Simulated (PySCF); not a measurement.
**CH11NOSi3: density, localisation and related maps**

```
atom    x (Å)    y (Å)    z (Å)
   C  -0.7441   1.5901   1.2156
  Si  -0.5061   0.3987  -0.2689
   O  -1.2778   1.0587  -1.5678
  Si  -1.7428  -1.5465   0.0074
  Si   1.7697   0.2344  -0.6897
   N   2.2737  -1.1424   0.2220
   H  -0.3296   1.1706   2.1269
   H  -0.2490   2.5446   1.0466
   H  -1.7952   1.7991   1.3996
   H  -1.1105   1.9452  -1.8747
   H  -1.6763  -2.0455   1.3882
   H  -1.2050  -2.6370  -0.8219
   H  -3.1710  -1.4768  -0.3182
   H   2.1196   0.1622  -2.1289
   H   2.6301   1.3106  -0.1708
   H   1.7510  -2.0001   0.1466
   H   3.2566  -1.3538   0.2780
```

Geometry: GFN2-xTB.

The calculation used PBE0/pcSseg-1, SCF density, gas phase, non-relativistic (PySCF 2.14.0).

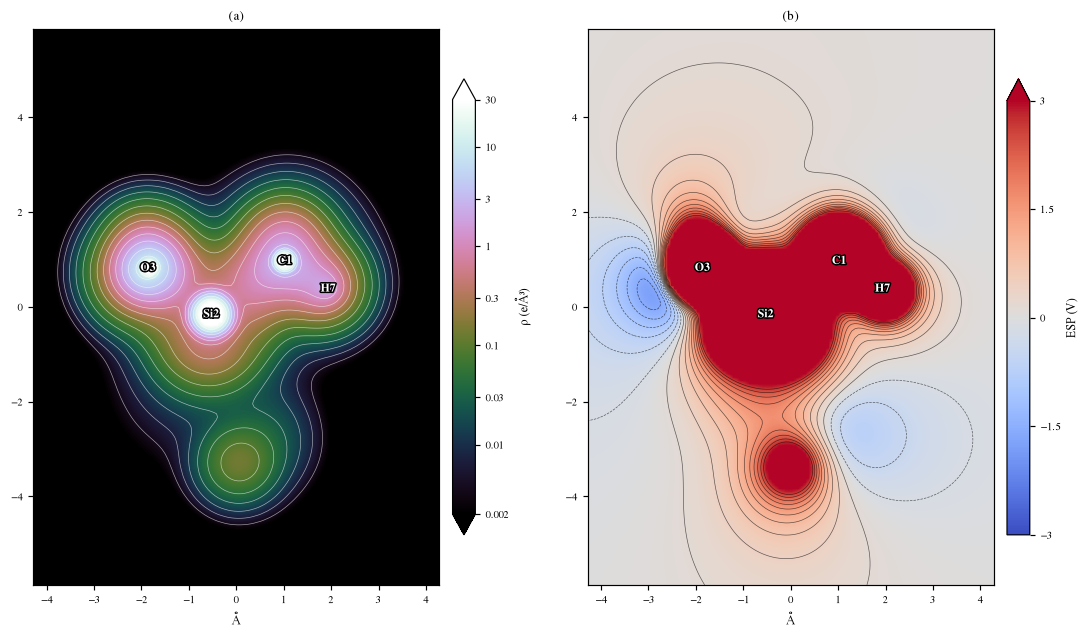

Figure 1. (a) total electron density; (b) electrostatic potential on the plane of atoms C1, Si2 and O3.

### Interpret the plot.

- The section cuts through C, Si, O and H sites.
- Si–O (1.65 Å): the density is about 1.1 e/Å³ at the midpoint.
- C–Si (1.92 Å): ρ at the midpoint is about 0.89 e/Å³.
- C–H (1.09 Å): ρ at the midpoint is about 1.9 e/Å³.
- In this plane, outside the dense part of the molecule, the potential is most negative (−1.8 V) near O3.

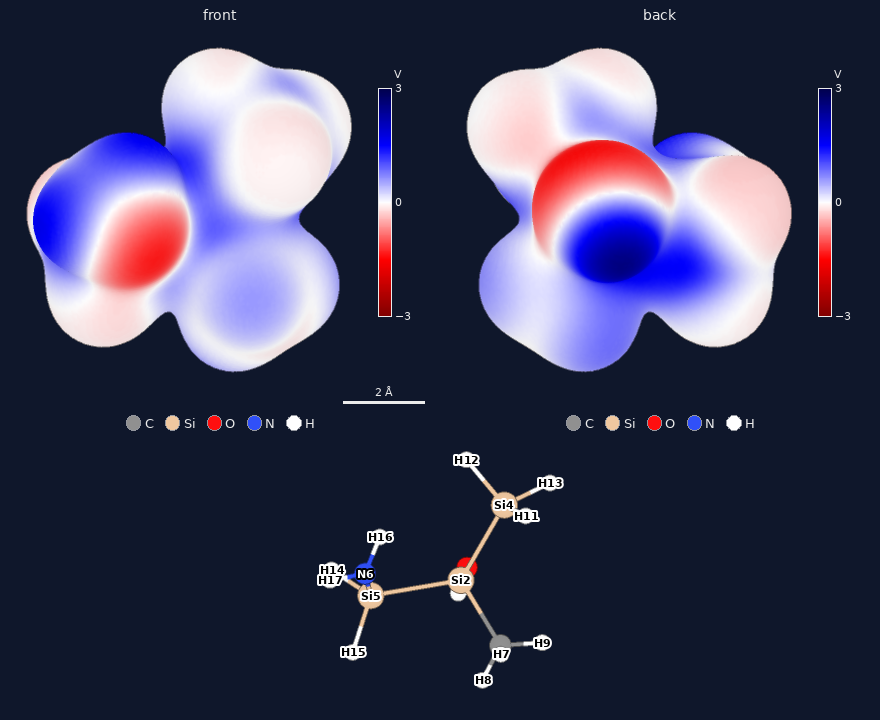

Figure 2. The molecular electrostatic potential painted on the density surface at 0.002 e/bohr³, seen from the front and from behind; red is negative and blue positive. The bare structure is drawn below in the same view.

### Where is the surface potential most negative and most positive?

The most negative region (about −1.4 V) lies over O3, the most positive (about +2.4 V) over H10. O3 is a likely acceptor of a hydrogen bond.

Cost: the PBE0/pcSseg-1 NMR shielding run behind this (17 atoms in its input) took 32 s (wall time) on one thread of Arm Neoverse V2, with a peak memory of 0.82 GiB. The host was shared with other jobs.
